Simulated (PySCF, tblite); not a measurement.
# C4H9AsOSi: geometry, infrared bands and NMR shifts

Aim: predict the infrared bands and NMR shifts of C4H9AsOSi (`O=C[Si@@H]1CCC[AsH]1`).

Computed with tblite 0.8.0 and PySCF 2.14.0, with density-fitted response routines of our own, on a single molecule in the gas phase. Atoms count from 0, in the outputs and in this text.

## Step 1: The molecule as given

16 atoms, charge 0, multiplicity 1; geometry from: force field or distance geometry start.

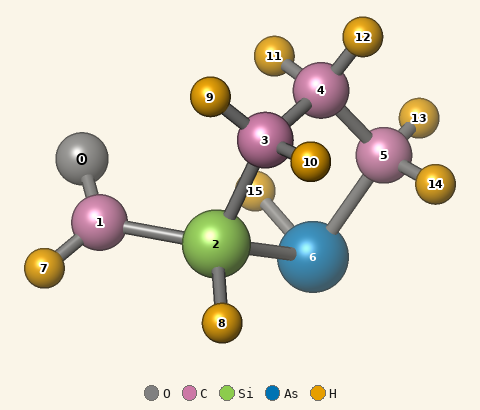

The starting geometry (oxygen grey, carbon pink, silicon green, arsenic blue, hydrogen amber), atoms numbered.

## Step 2: Geometry optimisation with GFN2-xTB

Job settings and geometry (Å):

```
{"job": {"kind": "relax", "xc": "GFN2-xTB", "basis": "xTB"}, "charge": 0, "multiplicity": 1}
O      2.509000     1.146800    -0.581700
C      2.381400     0.697000     0.534300
Si     0.771900     0.028100     1.115700
C      0.122200    -1.247300    -0.073200
C     -0.853200    -0.565200    -1.010000
C     -1.843600     0.322500    -0.249100
As    -0.874400     1.629700     0.886400
H      3.247500     0.677000     1.214500
H      0.845900    -0.496700     2.484300
H      0.956400    -1.718800    -0.623100
H     -0.412200    -2.040500     0.513300
H     -0.288800     0.058200    -1.740400
H     -1.418200    -1.329200    -1.583000
H     -2.482800     0.871900    -0.963400
H     -2.486400    -0.300500     0.402900
H     -0.182300     2.276200    -0.339100
```

Launch:

```console
$ OMP_NUM_THREADS=1 python probes_run.py task.json out
```

This one command runs all jobs of the session in turn.

Standard output:

```text
step      E/eV     max force
  0    -578.56730    1.659
  1    -578.65777    0.779
  2    -578.69001    0.805
  3    -578.71227    0.413
  4    -578.72533    0.303
  5    -578.73383    0.203
  6    -578.73781    0.137
  7    -578.74052    0.114
  8    -578.74263    0.119
  9    -578.74481    0.119
 10    -578.74649    0.102
 11    -578.74757    0.066
 12    -578.74833    0.063
 13    -578.74904    0.071
 14    -578.74966    0.064
 15    -578.75005    0.048
 16    -578.75031    0.039
 17    -578.75060    0.048
 18    -578.75098    0.061
 19    -578.75138    0.062
 20    -578.75168    0.048
 21    -578.75186    0.034
 22    -578.75200    0.028
 23    -578.75213    0.036
 24    -578.75227    0.035
 25    -578.75242    0.035
 26    -578.75260    0.038
 27    -578.75279    0.034
 28    -578.75298    0.039
 29    -578.75316    0.044
 30    -578.75333    0.050
 31    -578.75351    0.045
 32    -578.75370    0.039
 33    -578.75388    0.039
 34    -578.75405    0.039
 35    -578.75419    0.036
 36    -578.75432    0.029
 37    -578.75442    0.029
 38    -578.75451    0.029
 39    -578.75462    0.037
 40    -578.75474    0.041
 41    -578.75487    0.035
 42    -578.75501    0.028
 43    -578.75517    0.035
 44    -578.75540    0.044
 45    -578.75572    0.063
 46    -578.75616    0.070
 47    -578.75671    0.079
 48    -578.75732    0.073
 49    -578.75799    0.068
 50    -578.75873    0.102
 51    -578.75927    0.120
 52    -578.75710    0.589
 53    -578.76007    0.052
 54    -578.76041    0.040
 55    -578.76057    0.295
 56    -578.76129    0.038
 57    -578.76155    0.037
 58    -578.76216    0.114
 59    -578.76242    0.031
 60    -578.76259    0.042
 61    -578.76280    0.044
 62    -578.76305    0.040
 63    -578.76332    0.045
 64    -578.76354    0.040
 65    -578.76366    0.034
 66    -578.76374    0.022
 67    -578.76381    0.025
 68    -578.76391    0.025
 69    -578.76399    0.024
 70    -578.76405    0.019
 71    -578.76409    0.018
 72    -578.76415    0.022
 73    -578.76421    0.027
 74    -578.76428    0.019
 75    -578.76434    0.018
 76    -578.76438    0.017
 77    -578.76441    0.019
 78    -578.76446    0.019
 79    -578.76451    0.018
 80    -578.76456    0.020
 81    -578.76461    0.022
 82    -578.76467    0.026
 83    -578.76474    0.022
 84    -578.76480    0.020
 85    -578.76484    0.014
 86    -578.76487    0.018
 87    -578.76488    0.012
 88    -578.76489    0.008
```

Step by step: (not every step is listed)

| step | energy from step 0 (eV) | largest force (eV/Å) |
| --- | --- | --- |
| 0 | 0.0000 | 1.6590 |
| 1 | -0.0905 | 0.7786 |
| 2 | -0.1227 | 0.8052 |
| 3 | -0.1450 | 0.4130 |
| 4 | -0.1580 | 0.3031 |
| 5 | -0.1665 | 0.2033 |
| 6 | -0.1705 | 0.1373 |
| 7 | -0.1732 | 0.1145 |
| 8 | -0.1753 | 0.1189 |
| 15 | -0.1827 | 0.0479 |
| 22 | -0.1847 | 0.0284 |
| 29 | -0.1859 | 0.0442 |
| 36 | -0.1870 | 0.0293 |
| 43 | -0.1879 | 0.0350 |
| 50 | -0.1914 | 0.1019 |
| 57 | -0.1943 | 0.0372 |
| 64 | -0.1962 | 0.0401 |
| 71 | -0.1968 | 0.0184 |
| 78 | -0.1972 | 0.0188 |
| 83 | -0.1974 | 0.0222 |
| 84 | -0.1975 | 0.0201 |
| 85 | -0.1975 | 0.0142 |
| 86 | -0.1976 | 0.0182 |
| 87 | -0.1976 | 0.0122 |
| 88 | -0.1976 | 0.0075 |

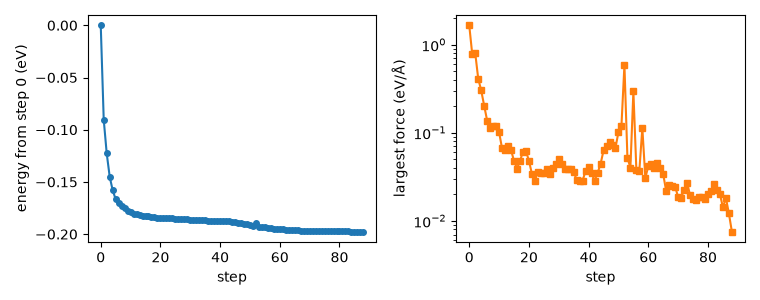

Energy and largest force along the relaxation.

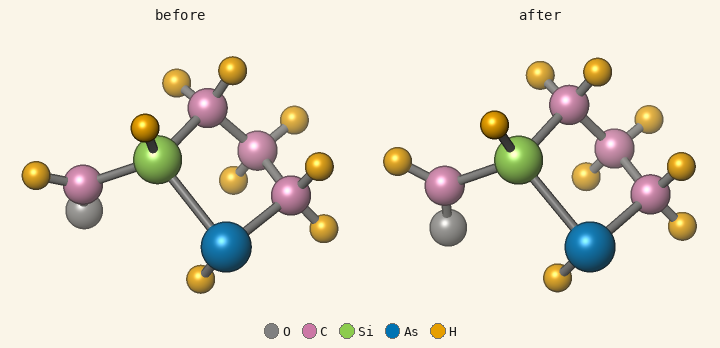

The geometry before (left) and after (right).

Distances of close pairs at the start and the end, largest changes first:

| bond | before (Å) | after (Å) | change (Å) |
| --- | --- | --- | --- |
| C1–Si2 | 1.837 | 1.925 | +0.087 |
| Si2–C3 | 1.861 | 1.918 | +0.057 |
| As6–H15 | 1.549 | 1.501 | -0.048 |
| C3–H10 | 1.122 | 1.092 | -0.030 |
| Si2–As6 | 2.308 | 2.331 | +0.023 |
| C4–H11 | 1.114 | 1.095 | -0.019 |
| C3–H9 | 1.105 | 1.089 | -0.015 |
| C4–H12 | 1.110 | 1.095 | -0.015 |

The next job starts from the end point, and lists it.

## Step 3: Vibrational analysis with GFN2-xTB

Job settings and geometry (Å):

```
{"job": {"kind": "ir", "xc": "GFN2-xTB", "basis": "xTB"}, "charge": 0, "multiplicity": 1}
O      2.335040     1.523306    -0.459225
C      2.345865     0.732834     0.450774
Si     0.714517     0.064187     1.223169
C      0.065449    -1.285864     0.025411
C     -0.796240    -0.576454    -1.014056
C     -1.825758     0.318812    -0.333380
As    -0.969576     1.642075     0.894996
H      3.320010     0.382728     0.850903
H      1.050267    -0.506310     2.538766
H      0.858731    -1.852406    -0.460846
H     -0.548103    -1.996206     0.583623
H     -0.154344     0.032947    -1.658032
H     -1.301645    -1.308325    -1.652478
H     -2.433868     0.841654    -1.077738
H     -2.511427    -0.293569     0.264114
H     -0.156516     2.289534    -0.187414
```

Standard output:

```text
mode    cm-1     km/mol
  1      43.1      4.52
  2      68.8      5.92
  3     115.2      2.12
  4     143.8      0.25
  5     259.3      2.70
  6     275.6      2.39
  7     351.2      3.64
  8     370.5     32.46
  9     441.3     24.85
 10     533.0     23.04
 11     545.1    152.54
 12     587.0     60.18
 13     644.6     35.50
 14     664.3     13.44
 15     680.0     20.12
 16     711.9     12.93
 17     747.2     48.07
 18     788.4     55.77
 19     821.2     39.23
 20     942.3      1.28
 21     962.7     29.81
 22    1043.9     10.99
 23    1093.6      0.41
 24    1127.6     10.90
 25    1203.4      0.73
 26    1250.7     10.94
 27    1271.7      0.54
 28    1332.6      1.42
 29    1343.9     60.80
 30    1457.8      0.54
 31    1472.0      1.34
 32    1496.6      3.07
 33    1728.9    131.05
 34    1930.9    451.48
 35    2163.7    401.05
 36    2698.6    197.13
 37    2905.0     43.23
 38    2931.2     52.22
 39    2937.1     52.74
 40    2952.8     31.08
 41    2962.9     58.80
 42    2993.1     21.19
```

The strongest bands and the atoms that carry them (share of the mass-weighted mode):

| cm⁻¹ | km/mol | atoms |
| --- | --- | --- |
| 545 | 152.5 | H8 67 %, Si2 11 % |
| 587 | 60.2 | H8 77 % |
| 1344 | 60.8 | H7 82 %, C1 12 % |
| 1729 | 131.1 | C1 58 %, O0 42 % |
| 1931 | 451.5 | H15 98 % |
| 2164 | 401.1 | H8 97 % |
| 2699 | 197.1 | H7 94 % |
| 2963 | 58.8 | H10 85 % |

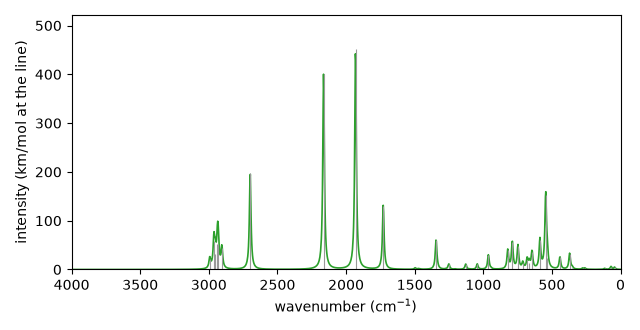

The infrared spectrum from these modes, unscaled. Lines are broadened to a width of 14 cm⁻¹ (Lorentzian).

## Step 4: Nuclear shieldings: PBE0/pcSseg-1

Same as in step 3 but for these lines:

```diff
@@ -1,2 +1,2 @@
-{"job": {"kind": "ir", "xc": "GFN2-xTB", "basis": "xTB"}, "charge": 0, "multiplicity": 1}
+{"job": {"kind": "nmr", "xc": "PBE0", "basis": "pcSseg-1"}, "charge": 0, "multiplicity": 1}
 O      2.335040     1.523306    -0.459225
```

Level: GIAO PBE0/pcSseg-1 NMR shielding, non-relativistic, gas phase.

Standard output:

```text
coarse grid: 61896 points
cycle   1  E = -2757.3518831635  dE = -3.526e-02  |g| = 1.014e+00  |ddm| = 3.836e+00
cycle   2  E = -2756.9129011515  dE =  4.390e-01  |g| = 1.716e+00  |ddm| = 2.013e+00
cycle   3  E = -2757.4684004780  dE = -5.555e-01  |g| = 3.531e-01  |ddm| = 1.685e+00
cycle   4  E = -2757.4891486616  dE = -2.075e-02  |g| = 9.419e-02  |ddm| = 2.516e-01
cycle   5  E = -2757.4905499958  dE = -1.401e-03  |g| = 3.133e-02  |ddm| = 1.127e-01
cycle   6  E = -2757.4908358329  dE = -2.858e-04  |g| = 6.824e-03  |ddm| = 3.849e-02
cycle   7  E = -2757.4908447000  dE = -8.867e-06  |g| = 2.111e-03  |ddm| = 7.365e-03
final grid: 129392 points
cycle   8  E = -2757.4908951383  dE =  1.402e-06  |g| = 3.471e-03  |ddm| = 6.180e-03
cycle   9  E = -2757.4908890772  dE =  6.061e-06  |g| = 6.560e-03  |ddm| = 7.526e-03
cycle  10  E = -2757.4908976550  dE = -8.578e-06  |g| = 7.772e-04  |ddm| = 4.549e-03
cycle  11  E = -2757.4908977846  dE = -1.296e-07  |g| = 4.460e-05  |ddm| = 7.319e-04
cycle  12  E = -2757.4908977852  dE = -5.844e-10  |g| = 1.886e-05  |ddm| = 8.598e-05
converged SCF energy = -2757.4908977852

GIAO shielding tensors (ppm)
atom      isotropic    diamagn.    paramagn.     s11        s22        s33       span
  0 O     -601.117     400.455   -1001.572  -1674.558   -549.051    420.258   2094.816
  1 C      -61.351     253.528    -314.880   -200.126    -83.742     99.813    299.939
  2 Si     365.125     880.861    -515.737    316.034    358.424    420.915    104.880
  3 C      167.914     252.139     -84.225    151.674    163.467    188.600     36.926
  4 C      153.034     248.411     -95.377    134.655    149.102    175.346     40.692
  5 C      155.543     248.383     -92.840    129.280    160.151    177.198     47.918
  6 As    1791.596    2877.832   -1086.236   1617.533   1673.618   2083.638    466.105
  7 H       18.894      26.749      -7.855     12.427     19.554     24.701     12.274
  8 H       26.810      28.766      -1.956     22.678     24.334     33.418     10.740
  9 H       30.283      31.305      -1.023     25.081     27.597     38.170     13.090
 10 H       31.056      31.294      -0.238     25.869     28.120     39.180     13.311
 11 H       30.608      32.199      -1.591     26.798     27.842     37.183     10.384
 12 H       29.264      30.180      -0.916     22.951     27.091     37.750     14.799
 13 H       29.336      29.703      -0.367     22.783     27.381     37.845     15.062
 14 H       30.600      30.499       0.101     24.683     28.165     38.954     14.271
 15 H       28.869      30.375      -1.507     22.003     22.589     42.014     20.011
```

Run time: 35 s. Hardware: 1 thread of Arm Neoverse V2, shared host; peak memory 1 GiB.

The references, computed at this level on geometries of the same kind, shield at (ppm): 1H TMS 31.72, 13C TMS 186.9, 29Si TMS 349.2, 17O H2O 336.1, 75As AsH3 1989. Their shielding less the atom's gives the shift. The references are single molecules in the gas phase, so shifts against H2O, NH3, PH3, H3PO4 or CFCl3 are not on the usual liquid scales and can be off by tens of ppm. Shifts against hydride references such as AlH4− lie on their own scale.

| atoms | environment | σ (ppm) | δ (ppm) |
| --- | --- | --- | --- |
| C1 | carbonyl carbon | -61.4 | 248.3 |
| C4 | sp3 CH2 in a ring | 153.0 | 33.9 |
| C5 | sp3 CH2 bonded to As | 155.5 | 31.4 |
| C3 | sp3 CH2 bonded to Si | 167.9 | 19.0 |
| H7 | hydrogen on a carbonyl carbon | 18.89 | 12.82 |
| H8 | hydrogen on a silicon bonded to 2 C, As, in a 5-membered ring | 26.81 | 4.91 |
| H15 | hydrogen on an arsenic bonded to C, Si, in a 5-membered ring | 28.87 | 2.85 |
| H12 | hydrogen on an sp3 CH2 in a ring | 29.26 | 2.45 |
| H13 | hydrogen on an sp3 CH2 bonded to As | 29.34 | 2.38 |
| H9 | hydrogen on an sp3 CH2 bonded to Si | 30.28 | 1.43 |
| H14 | hydrogen on an sp3 CH2 bonded to As | 30.60 | 1.12 |
| H11 | hydrogen on an sp3 CH2 in a ring | 30.61 | 1.11 |
| H10 | hydrogen on an sp3 CH2 bonded to Si | 31.06 | 0.66 |
| O0 | carbonyl oxygen | -601.1 | 937.2 |
| Si2 | silicon bonded to 2 C, As, H, in a 5-membered ring | 365.1 | -16.0 |
| As6 | arsenic bonded to C, Si, H, in a 5-membered ring | 1792 | 197 |

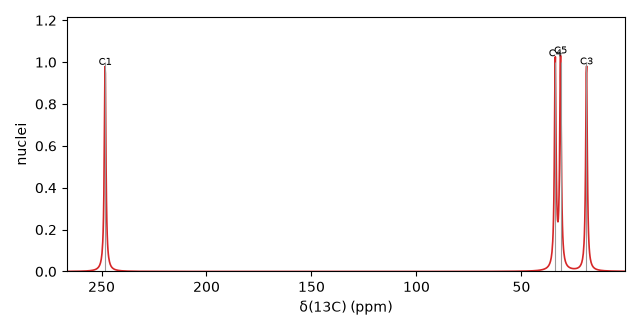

13C lines at the computed shifts, without couplings. Lines are broadened to a width of 0.92 ppm (Lorentzian).

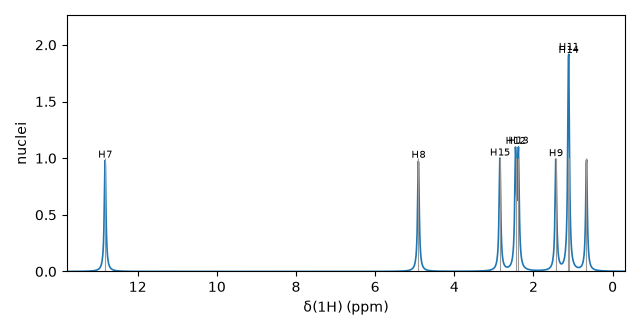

1H lines at the computed shifts, without couplings. Lines are broadened to a width of 0.05 ppm (Lorentzian).

The run also stored atomic charges by several schemes (e):

| atoms | Mulliken | IAO | Hirshfeld | ESP fit |
| --- | --- | --- | --- | --- |
| O0 | -0.34 | -0.36 | -0.20 | -0.43 |
| C1 | -0.03 | 0.01 | 0.04 | 0.36 |
| Si2 | 0.76 | 0.60 | 0.28 | 0.40 |
| C3 | -0.53 | -0.52 | -0.16 | -0.24 |
| C4 | -0.22 | -0.25 | -0.07 | 0.06 |
| C5 | -0.34 | -0.42 | -0.11 | -0.04 |
| As6 | -0.28 | 0.08 | 0.06 | -0.30 |

Hirshfeld charges:

O0 -0.20; C1 0.04; Si2 0.28; C3 -0.16; C4 -0.07; C5 -0.11; As6 0.06; H7 0.04; H8 -0.08; H9 0.04; H10 0.04; H11 0.04; H12 0.04; H13 0.04; H14 0.03; H15 -0.02

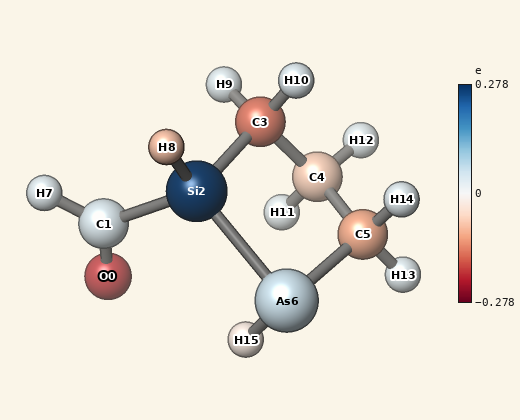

Hirshfeld charges, as colours on the atoms.

Mayer bond orders: O0–C1 1.92, C1–Si2 0.80, Si2–C3 0.91, C3–C4 1.04, C4–C5 1.01, C5–As6 1.01, As6–Si2 0.94.

Ring of atoms Si2, C3, C4, C5, As6: NICS(0) -6.3, NICS(1) -5.0, NICS(1)zz -3.4 ppm (means of both faces).

## Step 5: What came out

| quantity | value |
| --- | --- |
| strongest single infrared mode (GFN2-xTB) | 1931 cm⁻¹, 451 km/mol |
| zero-point energy (GFN2-xTB) | 72.9 kcal/mol |
| 13C shifts against TMS (PBE0/pcSseg-1) | 248.3, 33.9, 31.4, 19.0 ppm |
| 1H shifts against TMS (PBE0/pcSseg-1) | 12.82, 4.91, 2.85, 2.45, 2.38, 1.43, 1.12, 1.11, 0.66 ppm |
| 17O shifts against H2O (PBE0/pcSseg-1) | 937.2 ppm |
| 29Si shifts against TMS (PBE0/pcSseg-1) | -16.0 ppm |
| 75As shifts against AsH3 (PBE0/pcSseg-1) | 197 ppm |

**Reading.** Relaxing lowered the energy by 0.198 eV in 88 steps; the close pair that moved most is C1–Si2, from 1.837 to 1.925 Å. No mode is imaginary among the 42: a minimum at this level. The strongest single mode, at 1931 cm⁻¹, moves mainly H15. Unscaled tight-binding wavenumbers are off by several per cent, some by more. Its intensities can rank the bands wrongly. At PBE0/pcSseg-1: The widest tensor belongs to O0: span 2095 ppm, with a paramagnetic part of -1002 ppm. Spin-orbit coupling is left out, which matters for shieldings and couplings at and beside the heavy atoms.
